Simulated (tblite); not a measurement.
# Run report: C3H12AlNS2, geometry relaxation

C3H12AlNS2, computed with GFN2-xTB geometry optimisation, gas phase (tblite 0.8.0).

It belongs to a series of runs on one base structure; here: H on C replaced by CH3.

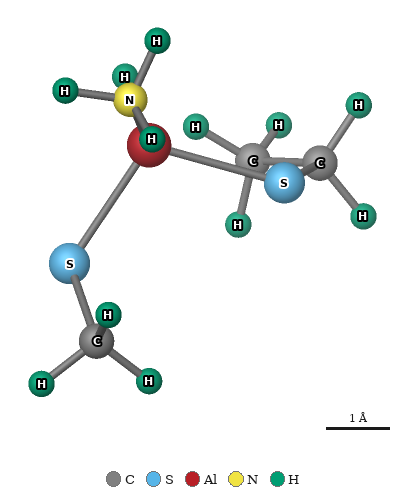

*The structure as given in the input (ball-and-stick view, seen at a tilt). Sticks mark near contacts.*

Bond lengths as drawn: Al–H 1.57 Å, Al–N 1.90 Å, Al–S 2.26 to 2.27 Å, C–C 1.50 Å, C–H 1.10 to 1.13 Å, C–S 1.78 to 1.80 Å and H–N 1.04 to 1.06 Å.

**Input**
```
{"job": {"kind": "relax", "xc": "GFN2-xTB", "basis": "xTB"}, "charge": 0, "multiplicity": 1}
C      2.727200    -0.915400     0.215500
C      2.323000    -0.024600     1.354000
S      0.639100     0.549500     1.318600
Al    -0.272000     0.606700    -0.751800
N     -1.428000     2.083400    -1.027300
S     -1.530000    -1.269000    -0.995100
C     -2.888400    -1.356500     0.183200
H      2.338600    -0.569200    -0.756300
H      2.483700    -1.985800     0.417800
H      3.831100    -0.874900     0.152800
H      3.069300     0.794500     1.440500
H      2.442500    -0.632000     2.295800
H      0.903600     0.703300    -1.788900
H     -0.927400     2.996300    -1.068000
H     -1.944500     2.016700    -1.950000
H     -2.179200     2.160200    -0.286700
H     -3.412000    -0.398300     0.339100
H     -2.544200    -1.814800     1.135400
H     -3.642200    -2.060800    -0.236000
```

The first line tells a small driver script what to run in tblite; the rest is the geometry in Å.

Launch command:
```bash
OMP_NUM_THREADS=1 python <driver script> task.json out
```

**What the program printed**
```
step      E/eV     max force
  0    -627.40133    2.774
  1    -627.72047    1.905
  2    -627.85898    1.151
  3    -627.93856    0.618
  4    -628.00680    0.544
  5    -628.03222    0.361
  6    -628.04440    0.228
  7    -628.05427    0.234
  8    -628.06330    0.236
  9    -628.07148    0.222
 10    -628.08057    0.246
 11    -628.09350    0.282
 12    -628.11111    0.436
 13    -628.12848    0.400
 14    -628.14032    0.276
 15    -628.14725    0.178
 16    -628.15185    0.203
 17    -628.15693    0.218
 18    -628.16175    0.212
 19    -628.16537    0.143
 20    -628.16860    0.190
 21    -628.17273    0.267
 22    -628.17770    0.252
 23    -628.18228    0.143
 24    -628.18552    0.127
 25    -628.18781    0.118
 26    -628.19014    0.133
 27    -628.19303    0.124
 28    -628.19638    0.151
 29    -628.19984    0.167
 30    -628.20318    0.164
 31    -628.20662    0.153
 32    -628.21025    0.146
 33    -628.21417    0.146
 34    -628.21877    0.165
 35    -628.22392    0.179
 36    -628.22840    0.116
 37    -628.23099    0.081
 38    -628.23208    0.069
 39    -628.23280    0.067
 40    -628.23359    0.108
 41    -628.23438    0.088
 42    -628.23529    0.077
 43    -628.23665    0.074
 44    -628.23739    0.069
 45    -628.23879    0.088
 46    -628.23981    0.077
 47    -628.24086    0.086
 48    -628.24183    0.090
 49    -628.24282    0.079
 50    -628.24379    0.094
 51    -628.24486    0.093
 52    -628.24611    0.079
 53    -628.24745    0.086
 54    -628.24890    0.114
 55    -628.25068    0.154
 56    -628.25320    0.173
 57    -628.25657    0.167
 58    -628.26057    0.157
 59    -628.26400    0.132
 60    -628.26723    0.149
 61    -628.27013    0.130
 62    -628.27434    0.166
 63    -628.27775    0.150
 64    -628.28140    0.133
 65    -628.28398    0.182
 66    -628.28659    0.152
 67    -628.28933    0.185
 68    -628.29136    0.099
 69    -628.29222    0.048
 70    -628.29257    0.042
 71    -628.29299    0.046
 72    -628.29367    0.052
 73    -628.29461    0.054
 74    -628.29571    0.068
 75    -628.29674    0.072
 76    -628.29751    0.062
 77    -628.29821    0.058
 78    -628.29910    0.064
 79    -628.30018    0.055
 80    -628.30109    0.054
 81    -628.30177    0.051
 82    -628.30244    0.054
 83    -628.30339    0.078
 84    -628.30481    0.101
 85    -628.30676    0.109
 86    -628.30892    0.121
 87    -628.31084    0.083
 88    -628.31225    0.092
 89    -628.31312    0.097
 90    -628.31394    0.094
 91    -628.31480    0.065
 92    -628.31574    0.052
 93    -628.31617    0.039
 94    -628.31660    0.040
 95    -628.31690    0.040
 96    -628.31729    0.039
 97    -628.31783    0.044
 98    -628.31834    0.043
 99    -628.31872    0.049
100    -628.31900    0.039
101    -628.31940    0.050
102    -628.32008    0.057
103    -628.32096    0.059
104    -628.32198    0.076
105    -628.32298    0.082
106    -628.32412    0.074
107    -628.32565    0.099
108    -628.32783    0.109
109    -628.32718    0.275
110    -628.33128    0.088
111    -628.33238    0.074
112    -628.33413    0.120
113    -628.33495    0.121
114    -628.33766    0.131
115    -628.33970    0.143
116    -628.34181    0.124
117    -628.34330    0.078
118    -628.34369    0.203
119    -628.34546    0.105
120    -628.34638    0.064
121    -628.34819    0.069
122    -628.34879    0.091
123    -628.34982    0.078
124    -628.35061    0.069
125    -628.35176    0.065
126    -628.35282    0.063
127    -628.35321    0.146
128    -628.35429    0.073
129    -628.35492    0.052
130    -628.35596    0.061
131    -628.35632    0.045
132    -628.35686    0.042
133    -628.35720    0.048
134    -628.35747    0.056
135    -628.35780    0.056
136    -628.35815    0.054
137    -628.35905    0.051
138    -628.35951    0.050
139    -628.36016    0.050
140    -628.36078    0.052
141    -628.36119    0.050
142    -628.36158    0.039
143    -628.36183    0.043
144    -628.36209    0.039
145    -628.36222    0.039
146    -628.36239    0.030
147    -628.36251    0.026
148    -628.36266    0.024
149    -628.36278    0.023
150    -628.36291    0.022
151    -628.36302    0.025
152    -628.36314    0.028
153    -628.36327    0.030
154    -628.36344    0.034
155    -628.36367    0.031
156    -628.36395    0.034
157    -628.36421    0.038
158    -628.36445    0.035
159    -628.36467    0.030
160    -628.36485    0.028
161    -628.36499    0.023
162    -628.36508    0.022
163    -628.36515    0.018
164    -628.36521    0.016
165    -628.36527    0.019
166    -628.36532    0.020
167    -628.36537    0.018
168    -628.36541    0.013
169    -628.36544    0.009
```

**Trajectory as extended XYZ (Å, eV, eV/Å), 6 of the 170 frames kept, from step=0 to step=169**
```
19
Properties=species:S:1:pos:R:3:forces:R:3 step=0 energy=-627.40133
C     2.7272   -0.9154    0.2155    0.9220  -0.8830  -0.5810
C     2.3230   -0.0246    1.3540    1.3020  -0.6450   1.0220
S     0.6391    0.5495    1.3186   -0.9870   0.8500   0.2050
Al   -0.2720    0.6067   -0.7518    1.6990  -2.1230   0.5490
N    -1.4280    2.0834   -1.0273   -1.7420   1.7150  -0.5860
S    -1.5300   -1.2690   -0.9951    0.4040   0.3830  -0.7170
C    -2.8884   -1.3565    0.1832   -1.1690  -0.6810   0.7510
H     2.3386   -0.5692   -0.7563   -0.0210  -0.3480   0.4820
H     2.4837   -1.9858    0.4178   -0.2140   0.8800  -0.4110
H     3.8311   -0.8749    0.1528   -0.3510  -0.1120  -0.1060
H     3.0693    0.7945    1.4405   -0.8140   0.0110  -0.0850
H     2.4425   -0.6320    2.2958   -0.3050   0.6500  -0.5450
H     0.9036    0.7033   -1.7889   -0.5940   0.2920  -0.1470
H    -0.9274    2.9963   -1.0680   -0.3150  -0.5850   0.1790
H    -1.9445    2.0167   -1.9500    0.5510  -0.0600   0.9900
H    -2.1792    2.1602   -0.2867    0.7930  -0.0200  -0.6760
H    -3.4120   -0.3983    0.3391    0.4650  -0.3460   0.1030
H    -2.5442   -1.8148    1.1354   -0.1500   0.6090  -0.5280
H    -3.6422   -2.0608   -0.2360    0.5260   0.4110   0.1010
19
Properties=species:S:1:pos:R:3:forces:R:3 step=34 energy=-628.21877
C     2.6285   -0.9240    0.2398    0.0050  -0.0440  -0.0470
C     2.2893    0.0541    1.3522    0.0690  -0.0890  -0.1200
S     0.5611    0.6650    1.3157   -0.0660  -0.0120   0.0480
Al   -0.1527    0.3161   -0.7586   -0.0250  -0.0640   0.0410
N    -1.4058    2.0005   -0.8812   -0.0020   0.0280  -0.0030
S    -1.6390   -1.2413   -1.3227   -0.0130  -0.0430   0.0230
C    -2.7720   -1.3490    0.1289    0.0190  -0.0190   0.0060
H     2.4288   -0.4803   -0.7419    0.0460   0.0060   0.1070
H     2.0322   -1.8386    0.3158    0.0350   0.1220   0.0770
H     3.6887   -1.1901    0.2921   -0.1570   0.0160   0.0100
H     2.9087    0.9510    1.2820    0.0340  -0.1260   0.0690
H     2.4272   -0.4150    2.3311   -0.0220   0.1230  -0.0910
H     0.7726    0.6967   -1.9169    0.0070   0.0730  -0.0830
H    -0.7973    2.8166   -0.8879   -0.0250   0.0110  -0.0230
H    -1.8730    1.9403   -1.7857    0.0020   0.0460   0.0400
H    -2.1136    2.1507   -0.1616    0.0470  -0.0410  -0.0250
H    -3.2232   -0.3799    0.3284   -0.0050  -0.0430  -0.0090
H    -2.2317   -1.6941    1.0061    0.0150   0.0140  -0.0450
H    -3.5387   -2.0695   -0.1430    0.0360   0.0450   0.0250
19
Properties=species:S:1:pos:R:3:forces:R:3 step=68 energy=-628.29136
C     2.3058   -1.0607    0.3175   -0.0140  -0.0180   0.0220
C     2.1511    0.0768    1.3047    0.0110   0.0440   0.0010
S     0.6591    1.0882    1.0174   -0.0270  -0.0200  -0.0190
Al   -0.0832    0.4897   -1.0064    0.0180   0.0210   0.0950
N    -1.4441    2.0700   -0.8695   -0.0060   0.0150  -0.0370
S    -1.3750   -1.2753   -1.3895   -0.0340  -0.0140   0.0020
C    -2.3882   -1.4228    0.1457    0.0150  -0.0180   0.0060
H     2.3205   -0.6822   -0.7097   -0.0010   0.0250   0.0060
H     1.4786   -1.7668    0.4107   -0.0400   0.0170  -0.0110
H     3.2364   -1.5918    0.5104    0.0350  -0.0280  -0.0200
H     2.9921    0.7702    1.2456    0.0110  -0.0670   0.0230
H     2.0681   -0.2979    2.3261    0.0430   0.0050  -0.0040
H     0.7727    0.9095   -2.2020    0.0210   0.0170  -0.0120
H    -0.8721    2.9121   -0.8486   -0.0010   0.0120  -0.0120
H    -2.1521    2.1803   -1.5926   -0.0250  -0.0100  -0.0180
H    -1.9062    2.0077    0.0388   -0.0240   0.0160  -0.0040
H    -3.0027   -0.5361    0.2790    0.0070  -0.0260  -0.0020
H    -1.7474   -1.5701    1.0107   -0.0010   0.0240  -0.0230
H    -3.0232   -2.2914    0.0043    0.0110   0.0050   0.0080
19
Properties=species:S:1:pos:R:3:forces:R:3 step=101 energy=-628.31940
C     2.1464   -1.1249    0.3097    0.0060   0.0240   0.0010
C     2.1403    0.0059    1.3169   -0.0230   0.0210   0.0110
S     0.7415    1.1670    1.0855   -0.0110  -0.0060  -0.0270
Al   -0.0385    0.6372   -0.9337    0.0080  -0.0110   0.0110
N    -1.4695    2.1611   -0.9190    0.0080   0.0030  -0.0190
S    -1.3436   -1.1112   -1.3892   -0.0130   0.0020   0.0040
C    -2.2172   -1.4708    0.1946    0.0100   0.0070  -0.0130
H     2.2357   -0.7266   -0.7074   -0.0170   0.0030   0.0040
H     1.2174   -1.6953    0.3744    0.0020  -0.0270  -0.0080
H     2.9843   -1.7967    0.4958   -0.0040   0.0080   0.0060
H     3.0533    0.5980    1.2500   -0.0090   0.0090  -0.0020
H     2.0405   -0.3696    2.3354    0.0280  -0.0380   0.0150
H     0.8115    1.1003   -2.1232    0.0020  -0.0140  -0.0050
H    -1.0125    3.0606   -1.0547    0.0010  -0.0040   0.0290
H    -2.1414    2.0289   -1.6736   -0.0150   0.0200   0.0050
H    -1.9789    2.1975   -0.0349    0.0180   0.0200  -0.0180
H    -3.0433   -0.7772    0.3184   -0.0260  -0.0150  -0.0110
H    -1.5390   -1.3913    1.0403    0.0170  -0.0040  -0.0210
H    -2.5969   -2.4836    0.1073    0.0170   0.0040   0.0370
19
Properties=species:S:1:pos:R:3:forces:R:3 step=135 energy=-628.35780
C     1.9868   -1.1869    0.2958   -0.0060  -0.0060   0.0010
C     1.9854   -0.0687    1.3170    0.0070  -0.0010  -0.0100
S     0.6141    1.1217    1.0915   -0.0270   0.0160   0.0030
Al   -0.0976    0.6976   -0.9819    0.0070   0.0070   0.0100
N    -1.3962    2.3306   -1.0028    0.0080   0.0230   0.0010
S    -1.5438   -0.9475   -1.4032    0.0330   0.0220  -0.0060
C    -2.0080   -1.5465    0.2741    0.0270   0.0040   0.0060
H     2.0217   -0.7736   -0.7186    0.0200   0.0020  -0.0050
H     1.0840   -1.7924    0.3879   -0.0060  -0.0080   0.0010
H     2.8559   -1.8281    0.4436   -0.0180  -0.0020  -0.0070
H     2.9066    0.5106    1.2581    0.0150   0.0150   0.0210
H     1.8783   -0.4603    2.3296    0.0190   0.0020  -0.0010
H     0.8698    1.1036   -2.1021   -0.0390  -0.0390  -0.0100
H    -0.8753    3.1955   -1.1331   -0.0010   0.0090  -0.0050
H    -2.1080    2.2681   -1.7296    0.0160   0.0090  -0.0010
H    -1.8702    2.3899   -0.1000   -0.0050   0.0030   0.0050
H    -3.0815   -1.4365    0.3794   -0.0310  -0.0180   0.0020
H    -1.4966   -0.9735    1.0462   -0.0070   0.0050  -0.0130
H    -1.7353   -2.5943    0.3407   -0.0120  -0.0420   0.0060
19
Properties=species:S:1:pos:R:3:forces:R:3 step=169 energy=-628.36544
C     1.9811   -1.1602    0.2893   -0.0020   0.0000  -0.0010
C     1.9926   -0.0435    1.3121   -0.0010  -0.0010   0.0010
S     0.6302    1.1588    1.0882   -0.0060   0.0000   0.0000
Al   -0.1387    0.6932   -0.9533   -0.0010  -0.0010   0.0010
N    -1.3508    2.3887   -1.0071    0.0000   0.0030  -0.0020
S    -1.6190   -0.9202   -1.3573   -0.0030  -0.0050  -0.0040
C    -2.0284   -1.6345    0.2886    0.0020   0.0030   0.0030
H     2.0563   -0.7492   -0.7229   -0.0010   0.0020   0.0010
H     1.0550   -1.7337    0.3596   -0.0030  -0.0020   0.0020
H     2.8215   -1.8335    0.4568    0.0000   0.0000   0.0000
H     2.9187    0.5291    1.2565    0.0020   0.0020   0.0000
H     1.8848   -0.4356    2.3243    0.0010  -0.0050   0.0020
H     0.8006    1.0141   -2.1226    0.0010   0.0020  -0.0050
H    -0.7728    3.2210   -1.1060    0.0010   0.0030   0.0010
H    -2.0233    2.3710   -1.7724    0.0020   0.0010   0.0010
H    -1.8680    2.4750   -0.1303   -0.0020   0.0030  -0.0050
H    -3.1101   -1.6521    0.3751    0.0070   0.0000   0.0050
H    -1.5983   -1.0306    1.0852    0.0050  -0.0040   0.0060
H    -1.6411   -2.6483    0.3287   -0.0020   0.0000  -0.0070
```

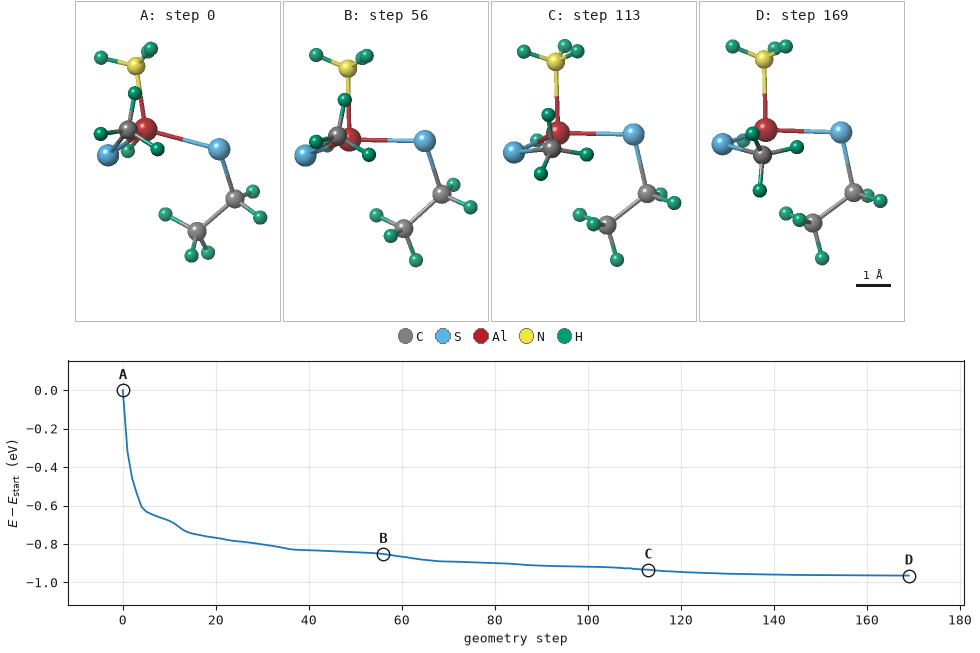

*Frames of the relaxation (ball-and-stick view, seen at a tilt) above the curves, on which the letters mark them (steps are counted from 0).*

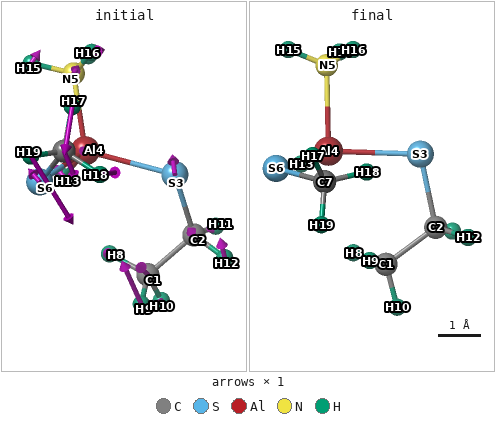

*Before (left) and after (right) the relaxation, at one scale (ball-and-stick view, seen at a tilt). The pink arrows give the displacements, at true length.*

Over 169 geometry steps the energy falls by 0.964 eV. The largest force component goes from 2.1 to 0.007 eV/Å. The largest move after the best rigid fit is that of H19, 2.16 Å. By element the largest moves are H 2.16 Å, C 0.91 Å, S 0.65 Å, N 0.32 Å, Al 0.26 Å. Distances before and after: Al4–N5 1.895 → 2.085 Å, C2–S3 1.779 → 1.831 Å, Al4–S6 2.272 → 2.227 Å, N5–H15 1.060 → 1.019 Å. Among the angles that change: S3–Al4–N5 113.5° → 93.1°, S3–Al4–S6 107.5° → 123.1°, C2–S3–Al4 114.0° → 103.4°. (Atoms are counted from 1 in the order of the input.)

**Key numbers**

| quantity | value |
| --- | --- |
| outcome | converged |
| total energy | −628.3654 eV |
| hardware | 1 CPU thread, shared host |
| wall time | 1.6 s |
| peak memory | 0.18 GiB |

Hardware used: one thread of Arm Neoverse V1. The machine was shared with other jobs.
